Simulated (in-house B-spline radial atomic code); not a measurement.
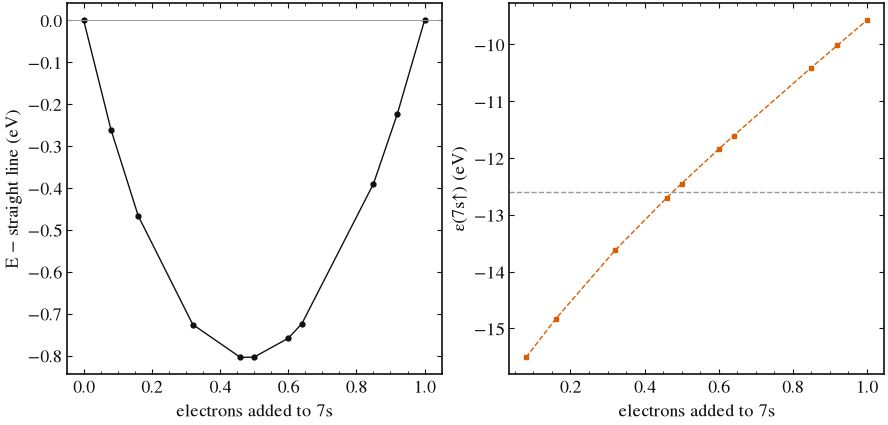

The occupation of the 7s shell is varied from Md²⁺ ([Rn] 5f13 (high spin)) to Md⁺ ([Rn] 5f13 7s1 (high spin)), with spherical fractional occupations. The plot shows the total energy less the straight line between the end points, and the eigenvalue of 7s↑ (the dashed line is minus the energy to take the whole electron out). The values are computed.

Was this Hartree-Fock or a semilocal functional, and how does the plot tell?

It was a semilocal functional (LDA, GGA or meta-GGA): scalar-relativistic (spin-free one-electron X2C) OLYP, spin-polarised, spherical fractional occupations, Fermi nucleus, basis-set limit, computed with an in-house B-spline radial code. The curve is convex (below the straight line), with the largest deviation among the points computed, −0.80 eV, at 0.46. The end points differ by 12.6 eV, the energy to take the electron out. The eigenvalue, which is the slope of the energy (Janak's theorem), moves from −15.5 eV at 0.08 to −9.58 eV at 1; for a straight line it would stay constant, and a parabola would sag by an eighth of this change, scaled to a whole electron, 0.81 eV. Convexity is the delocalisation error: fractional charges are too low in energy. For an s shell Hartree-Fock would as a rule bend the other way.

Cost: 11 timed runs behind this took 0.23 to 0.35 s of wall time each (median 0.24 s), on one thread (processor not recorded).
